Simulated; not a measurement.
# An Al vacancy in corundum Al2O3, 119 atoms, charge 0, part 2 of 3

PAW. Earlier steps stand in the parts before.

## 3. HSE06 on the final geometry

in.yaml reads:

```yaml
crystal:
  lattice:
    - [9.547862, 0.000000, 0.000000]
    - [-4.773931, 8.268691, 0.000000]
    - [0.000000, 0.000000, 13.013576]
  atoms:
    - { symbol: Al, position: [0.333370, 0.162487, 0.183493] }
    - { symbol: Al, position: [0.329717, 0.666471, 0.183597] }
    - { symbol: Al, position: [0.833194, 0.166372, 0.186804] }
    - { symbol: Al, position: [0.837424, 0.671088, 0.183759] }
    - { symbol: Al, position: [0.167477, 0.333897, 0.019066] }
    - { symbol: Al, position: [0.166601, 0.833097, 0.018312] }
    - { symbol: Al, position: [0.665553, 0.332911, 0.019072] }
    - { symbol: Al, position: [0.666408, 0.832227, 0.019109] }
    - { symbol: Al, position: [0.176692, 0.336852, 0.314021] }
    - { symbol: Al, position: [0.166665, 0.833195, 0.314549] }
    - { symbol: Al, position: [0.663120, 0.339070, 0.314212] }
    - { symbol: Al, position: [0.660164, 0.822789, 0.314267] }
    - { symbol: Al, position: [0.166009, 0.332777, 0.519907] }
    - { symbol: Al, position: [0.166539, 0.833013, 0.518662] }
    - { symbol: Al, position: [0.667056, 0.333310, 0.520256] }
    - { symbol: Al, position: [0.666747, 0.833067, 0.519713] }
    - { symbol: Al, position: [0.999806, 0.000407, 0.351203] }
    - { symbol: Al, position: [0.999292, 0.499060, 0.351303] }
    - { symbol: Al, position: [0.500559, 0.999456, 0.351020] }
    - { symbol: Al, position: [0.999574, 0.000840, 0.147979] }
    - { symbol: Al, position: [0.999281, 0.498537, 0.148220] }
    - { symbol: Al, position: [0.501155, 0.000117, 0.147849] }
    - { symbol: Al, position: [0.499716, 0.499768, 0.157522] }
    - { symbol: Al, position: [0.000893, 0.000336, 0.648715] }
    - { symbol: Al, position: [0.999323, 0.500179, 0.648698] }
    - { symbol: Al, position: [0.499525, 0.998724, 0.648645] }
    - { symbol: Al, position: [0.499930, 0.499826, 0.647129] }
    - { symbol: Al, position: [0.000191, 0.000057, 0.852490] }
    - { symbol: Al, position: [0.999721, 0.499782, 0.852509] }
    - { symbol: Al, position: [0.499839, 0.999449, 0.852418] }
    - { symbol: Al, position: [0.499981, 0.499808, 0.851863] }
    - { symbol: Al, position: [0.334236, 0.166297, 0.685574] }
    - { symbol: Al, position: [0.332074, 0.665350, 0.685534] }
    - { symbol: Al, position: [0.833227, 0.166330, 0.686696] }
    - { symbol: Al, position: [0.833402, 0.667622, 0.685488] }
    - { symbol: Al, position: [0.330832, 0.164613, 0.480999] }
    - { symbol: Al, position: [0.333892, 0.668488, 0.480952] }
    - { symbol: Al, position: [0.833174, 0.166082, 0.483303] }
    - { symbol: Al, position: [0.834758, 0.665865, 0.480755] }
    - { symbol: Al, position: [0.334072, 0.167464, 0.980705] }
    - { symbol: Al, position: [0.333417, 0.665679, 0.980765] }
    - { symbol: Al, position: [0.833304, 0.166465, 0.981806] }
    - { symbol: Al, position: [0.832203, 0.666378, 0.980773] }
    - { symbol: Al, position: [0.166772, 0.333188, 0.814815] }
    - { symbol: Al, position: [0.166562, 0.833128, 0.814733] }
    - { symbol: Al, position: [0.666527, 0.333153, 0.814803] }
    - { symbol: Al, position: [0.666517, 0.832972, 0.814793] }
    - { symbol: O, position: [0.152356, 0.998533, 0.249248] }
    - { symbol: O, position: [0.151881, 0.499154, 0.249504] }
    - { symbol: O, position: [0.652633, 0.998434, 0.250179] }
    - { symbol: O, position: [0.662119, 0.499832, 0.241264], spin: 0.167 }
    - { symbol: O, position: [0.333740, 0.012972, 0.082578] }
    - { symbol: O, position: [0.333186, 0.513317, 0.082955] }
    - { symbol: O, position: [0.832886, 0.013637, 0.083292] }
    - { symbol: O, position: [0.835036, 0.513838, 0.081435] }
    - { symbol: O, position: [0.001193, 0.153946, 0.250242] }
    - { symbol: O, position: [0.001180, 0.653573, 0.249300] }
    - { symbol: O, position: [0.500717, 0.152428, 0.249485] }
    - { symbol: O, position: [0.499341, 0.660971, 0.241792], spin: 0.167 }
    - { symbol: O, position: [0.338350, 0.337668, 0.241495], spin: 0.167 }
    - { symbol: O, position: [0.346198, 0.847350, 0.249182] }
    - { symbol: O, position: [0.846046, 0.347054, 0.250267] }
    - { symbol: O, position: [0.847376, 0.848068, 0.249614] }
    - { symbol: O, position: [0.178723, 0.164361, 0.081133] }
    - { symbol: O, position: [0.179203, 0.665949, 0.082638] }
    - { symbol: O, position: [0.680796, 0.166798, 0.083241] }
    - { symbol: O, position: [0.680209, 0.666674, 0.083236] }
    - { symbol: O, position: [0.180684, 0.013534, 0.583582] }
    - { symbol: O, position: [0.179061, 0.512902, 0.585465] }
    - { symbol: O, position: [0.680424, 0.013205, 0.584001] }
    - { symbol: O, position: [0.680277, 0.514497, 0.582312] }
    - { symbol: O, position: [0.166422, 0.179938, 0.416535] }
    - { symbol: O, position: [0.165249, 0.680155, 0.416899] }
    - { symbol: O, position: [0.666906, 0.178608, 0.416548] }
    - { symbol: O, position: [0.683855, 0.699018, 0.417555], spin: 0.167 }
    - { symbol: O, position: [0.011178, 0.332571, 0.416867] }
    - { symbol: O, position: [0.015186, 0.834419, 0.416891] }
    - { symbol: O, position: [0.515884, 0.315509, 0.417868], spin: 0.167 }
    - { symbol: O, position: [0.513484, 0.833041, 0.416492] }
    - { symbol: O, position: [0.013732, 0.180358, 0.916562] }
    - { symbol: O, position: [0.013186, 0.680267, 0.916585] }
    - { symbol: O, position: [0.513652, 0.180125, 0.916282] }
    - { symbol: O, position: [0.513704, 0.680143, 0.916076] }
    - { symbol: O, position: [0.999565, 0.346771, 0.750564] }
    - { symbol: O, position: [0.000330, 0.847242, 0.750518] }
    - { symbol: O, position: [0.500325, 0.347185, 0.749677] }
    - { symbol: O, position: [0.499745, 0.846164, 0.749711] }
    - { symbol: O, position: [0.486365, 0.319466, 0.082944] }
    - { symbol: O, position: [0.485519, 0.820932, 0.080973] }
    - { symbol: O, position: [0.986173, 0.318984, 0.083329] }
    - { symbol: O, position: [0.986716, 0.820496, 0.082629] }
    - { symbol: O, position: [0.486737, 0.165698, 0.585438] }
    - { symbol: O, position: [0.485253, 0.665255, 0.582157] }
    - { symbol: O, position: [0.986172, 0.166558, 0.584094] }
    - { symbol: O, position: [0.986098, 0.666704, 0.583594] }
    - { symbol: O, position: [0.334230, 0.319370, 0.582208] }
    - { symbol: O, position: [0.332920, 0.818888, 0.583573] }
    - { symbol: O, position: [0.832904, 0.319010, 0.584158] }
    - { symbol: O, position: [0.834031, 0.820636, 0.585434] }
    - { symbol: O, position: [0.299829, 0.483773, 0.417578], spin: 0.167 }
    - { symbol: O, position: [0.319641, 0.984477, 0.416912] }
    - { symbol: O, position: [0.819698, 0.486098, 0.416506] }
    - { symbol: O, position: [0.820749, 0.987945, 0.416488] }
    - { symbol: O, position: [0.319581, 0.333196, 0.916023] }
    - { symbol: O, position: [0.319131, 0.832479, 0.916366] }
    - { symbol: O, position: [0.819391, 0.333099, 0.916647] }
    - { symbol: O, position: [0.819479, 0.833159, 0.916425] }
    - { symbol: O, position: [0.346959, 0.999302, 0.750380] }
    - { symbol: O, position: [0.347008, 0.499412, 0.749619] }
    - { symbol: O, position: [0.847308, 0.000080, 0.750553] }
    - { symbol: O, position: [0.846499, 0.499919, 0.749722] }
    - { symbol: O, position: [0.153466, 0.153145, 0.749728] }
    - { symbol: O, position: [0.152411, 0.652764, 0.750437] }
    - { symbol: O, position: [0.652889, 0.152375, 0.750511] }
    - { symbol: O, position: [0.652575, 0.652781, 0.749657] }
    - { symbol: O, position: [0.166628, 0.486050, 0.916339] }
    - { symbol: O, position: [0.167162, 0.986336, 0.916426] }
    - { symbol: O, position: [0.666537, 0.486030, 0.916151] }
    - { symbol: O, position: [0.666715, 0.986067, 0.916460] }
  symmetry: { detect: false }
kpoints:
  mp_grid: { grid: [1, 1, 1], shift: [0.25, 0.25, 0.25] }
hamiltonian:
  xc: hse06
magnetization:
  spin_polarized: true
scf:
  occupations: { method: fermi_dirac, width: 0.01 }
output:
  forces: true
  eigenvalues: true
  populations: true
  eigenstates: { kpoints: [[0.25, 0.25, 0.25]], e_range: [-6.0, 6.0], localisation: true }
```

Launch:

```bash
$ dft run in.yaml --threads 8 --pin off --max-ram 118750MiB --runs-dir r --events-out ev --progress --plain --backend cuda --devices 0, --max-vram 170GiB
```

From the report of the run (the log itself wasn't saved):

```
                   item            value
            plane waves            20023
               k points                1
                  bands              407
              electrons              573
         SCF iterations              130
   outer exchange loops                6
       free energy (eV)      -66300.1244
E at zero smearing (eV)      -66300.1244
      Fermi energy (eV)            7.236
     magnetisation (μB)            3.000
   largest force (eV/Å)  1.060 on atom 9
```

Wall time 67 s (1 × NVIDIA GB200 with 8 threads of Arm Neoverse-V2, shared host); peak host memory 4.1 GiB.

Spacing of the frontier levels at the single k point (¼, ¼, ¼): 0.58 eV (6.947 to 7.524 eV).

Frontier states and how far they spread:

```csv
level (eV),spin,filling,atoms sharing it,main element,its share,largest atom
-0.48,down,1.00,17.4,O,0.95,O78 (0.11)
-0.04,down,1.00,6.8,O,0.95,O59 (0.30)
0.00,down,1.00,7.6,O,0.95,O51 (0.27)
0.58,down,0.00,10.3,O,0.95,O51 (0.18)
0.70,down,0.00,6.0,O,0.95,O75 (0.29)
0.85,down,0.00,5.9,O,0.95,O78 (0.33)
```

On these atoms HSE06 leaves forces up to 1.06 eV/Å (on Al9), as they were relaxed at another level of theory (and may have been on other k points).

Where the spin sits (Löwdin, μB): O100 +0.63, O78 +0.62, O75 +0.58, O51 +0.31, O60 +0.23, O59 +0.20.

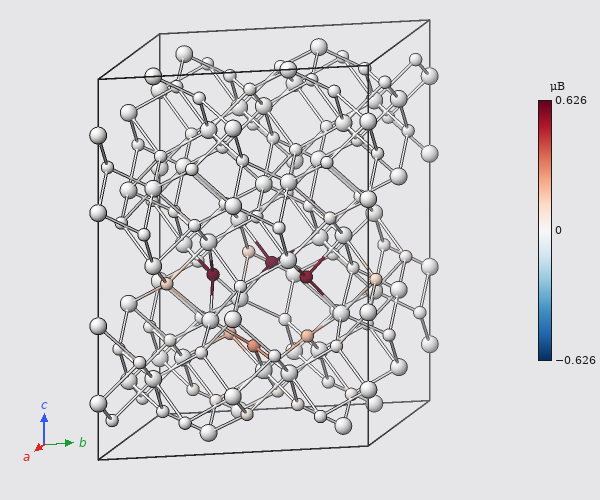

The cell with each atom coloured by its Löwdin moment.

## 4. Elastic band between the two sites

in.yaml reads:

```yaml
crystal:
  lattice:
    - [9.547862, 0.000000, 0.000000]
    - [-4.773931, 8.268691, 0.000000]
    - [0.000000, 0.000000, 13.013576]
  atoms:
    - { symbol: Al, position: [0.333370, 0.162487, 0.183493] }
    - { symbol: Al, position: [0.329717, 0.666471, 0.183597] }
    - { symbol: Al, position: [0.833194, 0.166372, 0.186804] }
    - { symbol: Al, position: [0.837424, 0.671088, 0.183759] }
    # ... 4 atom lines left out here ...
    - { symbol: Al, position: [0.176692, 0.336852, 0.314021] }
    # ... 1 atom line left out here ...
    - { symbol: Al, position: [0.663120, 0.339070, 0.314212] }
    - { symbol: Al, position: [0.660164, 0.822789, 0.314267] }
    # ... 10 atom lines left out here ...
    - { symbol: Al, position: [0.499716, 0.499768, 0.157522] }
    # ... 27 atom lines left out here ...
    - { symbol: O, position: [0.662119, 0.499832, 0.241264], spin: 0.167 }
    # ... 7 atom lines left out here ...
    - { symbol: O, position: [0.499341, 0.660971, 0.241792], spin: 0.167 }
    - { symbol: O, position: [0.338350, 0.337668, 0.241495], spin: 0.167 }
    # ... 14 atom lines left out here ...
    - { symbol: O, position: [0.683855, 0.699018, 0.417555], spin: 0.167 }
    # ... 2 atom lines left out here ...
    - { symbol: O, position: [0.515884, 0.315509, 0.417868], spin: 0.167 }
    # ... 21 atom lines left out here ...
    - { symbol: O, position: [0.299829, 0.483773, 0.417578], spin: 0.167 }
    # ... 19 atom lines left out here ...
  symmetry: { detect: false }
kpoints:
  mp_grid: { grid: [1, 1, 1], shift: [0.25, 0.25, 0.25] }
hamiltonian:
  xc: pbesol
magnetization:
  spin_polarized: true
scf:
  occupations: { method: fermi_dirac, width: 0.01 }
neb:
  images: 5
  f_tol: 0.06
  max_iterations: 90
  relax_end_points: true
  final_atoms:
    - { symbol: Al, position: [0.333370, 0.162487, 0.183493] }
    - { symbol: Al, position: [0.329717, 0.666471, 0.183597] }
    - { symbol: Al, position: [0.833194, 0.166372, 0.186804] }
    - { symbol: Al, position: [0.837424, 0.671088, 0.183759] }
    # ... 4 atom lines left out here ...
    - { symbol: Al, position: [0.176692, 0.336852, 0.314021] }
    # ... 1 atom line left out here ...
    - { symbol: Al, position: [0.500000, 0.500000, 0.352060] }
    - { symbol: Al, position: [0.660164, 0.822789, 0.314267] }
    # ... 10 atom lines left out here ...
    - { symbol: Al, position: [0.499716, 0.499768, 0.157522] }
    # ... 27 atom lines left out here ...
    - { symbol: O, position: [0.662119, 0.499832, 0.241264], spin: 0.167 }
    # ... 7 atom lines left out here ...
    - { symbol: O, position: [0.499341, 0.660971, 0.241792], spin: 0.167 }
    - { symbol: O, position: [0.338350, 0.337668, 0.241495], spin: 0.167 }
    # ... 14 atom lines left out here ...
    - { symbol: O, position: [0.683855, 0.699018, 0.417555], spin: 0.167 }
    # ... 2 atom lines left out here ...
    - { symbol: O, position: [0.515884, 0.315509, 0.417868], spin: 0.167 }
    # ... 21 atom lines left out here ...
    - { symbol: O, position: [0.299829, 0.483773, 0.417578], spin: 0.167 }
    # ... 19 atom lines left out here ...
```

Launch:

```bash
$ dft run in.yaml --threads 8 --pin off --max-ram 118750MiB --runs-dir r --events-out ev --progress --plain --backend cuda --devices 0, --max-vram 170GiB
```

Only the run's report was kept, not its log:

```
                           item             value
                    plane waves             20023
                       k points                 1
                          bands               407
                      electrons               573
SCF iterations of the last step                17
               free energy (eV)       -65207.3145
        E at zero smearing (eV)       -65207.3081
              Fermi energy (eV)             7.565
             magnetisation (μB)             3.000
           largest force (eV/Å)  0.010 on atom 43
```

Wall time 74 s (1 × NVIDIA GB200 with 8 threads of Arm Neoverse-V2, shared host); peak host memory 3.8 GiB.

The converged band, image by image:

```csv
image,path (Å),energy (eV),Al11: x,y,z (Å)
0,0.00,0.000,4.714,2.803,4.087
1,0.58,0.502,4.402,2.940,4.141
2,1.16,1.372,3.947,3.090,4.192
3,1.74,2.056,3.581,3.443,4.336
4,2.32,1.372,3.215,3.796,4.479
5,2.90,0.501,2.760,3.946,4.530
6,3.48,0.000,2.448,4.083,4.584
```

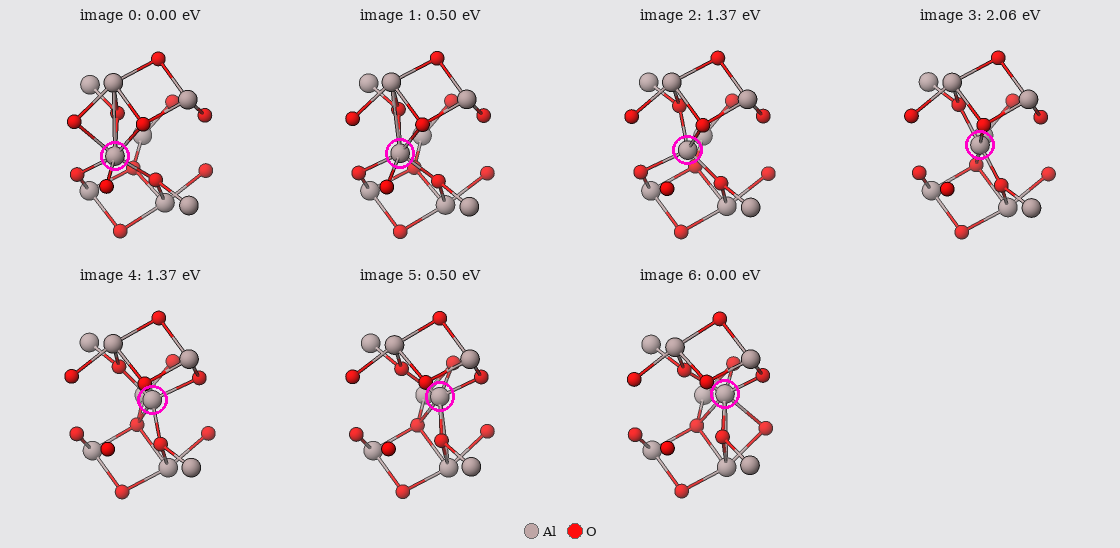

The atoms about the path in each image; Al11 is ringed.

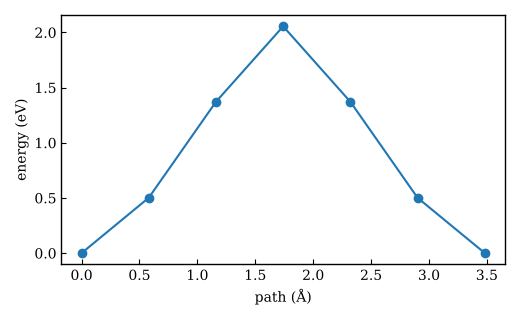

Energy along the path.

At the highest image the nearest atoms to Al11 are O51 at 1.67 Å, O78 at 1.67 Å, O60 at 2.09 Å, O102 at 2.09 Å, O58 at 2.42 Å.

The barrier read from these images is 2.06 eV, at the single k point (¼, ¼, ¼) in a cell of 119 atoms; the order of the top was left open. The log doubts the barrier: the images may stand on different electronic states.

(Part 2 of 3 ends here.)
